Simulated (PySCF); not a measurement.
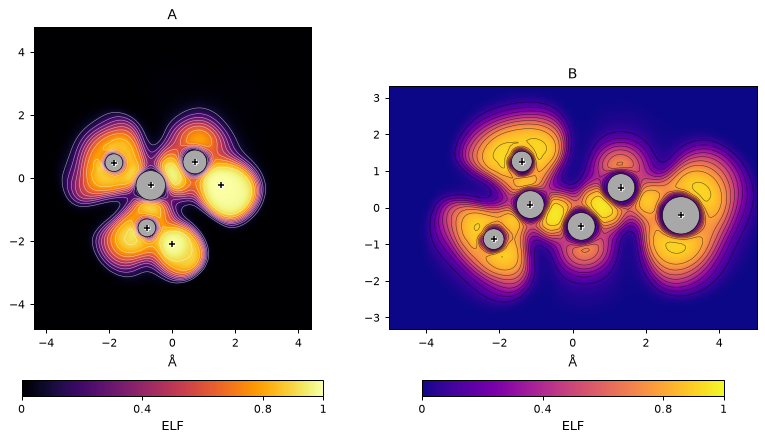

The ELF of 2 systems, each on a plane through atoms (crosses mark nuclei in the plane; grey discs cover the cores).

Method: PBE0/pcSseg-1, SCF density, gas phase, non-relativistic in PySCF.

System 1: C₃H₅ClO₂, the plane of atoms C4, C5 and Cl6. Geometry: B3LYP-D3(BJ)/def2-SVP.

```xyz
11

O     1.1551   -1.4916   -0.5481
C     1.1573   -0.3630   -0.1456
O     2.3216    0.3282    0.0888
C    -0.0884    0.4076    0.2373
C    -1.3576   -0.3954    0.0165
Cl   -2.8110    0.5657    0.4848
H     2.5566    0.8781   -0.6719
H    -0.1135    1.3502   -0.3364
H     0.0120    0.7122    1.2924
H    -1.4749   -0.6797   -1.0369
H    -1.3572   -1.3123    0.6191
```

System 2: CH₉BO₂Si₂ (SMILES OB(O)C([SiH3])[SiH3]), the plane of atoms O1, B2 and C4. Geometry: GFN2-xTB.

```xyz
15

O     1.6878   -1.9530   -0.3020
B     1.1919   -0.7311   -0.0001
O     2.0680    0.1592    0.5746
C    -0.3357   -0.3481   -0.1802
Si   -0.5403    1.1330   -1.3512
Si   -1.0825   -0.0096    1.5404
H     1.0689   -2.6162   -0.6040
H     2.5090    0.7994    0.0291
H    -0.8932   -1.1845   -0.6161
H    -1.9622    1.4446   -1.5224
H     0.0254    0.7968   -2.6680
H     0.1625    2.3140   -0.8417
H    -0.4297    1.1232    2.1916
H    -2.5129    0.2820    1.3724
H    -0.9568   -1.2097    2.3776
```

**Which map belongs to which system?**

Panel A is system 2, CH₉BO₂Si₂: the plane holds O, B, C and H. B–O (1.35 Å): the ELF peaks at about 0.90 between the atoms, as expected for a polar covalent bond. Panel B is system 1, C₃H₅ClO₂: the plane holds O, C and Cl. C–O (1.20 Å): the ELF peaks at about 0.85 between the atoms; a multiple bond.

Of two timed runs behind this (PBE0/pcSseg-1 NMR shielding; inputs of 11 to 15 atoms), the shorter took 13 s of wall time and the longer 20 s, on one thread of Arm Neoverse V1 or Arm Neoverse V2. The hosts were shared, so the times are rough.
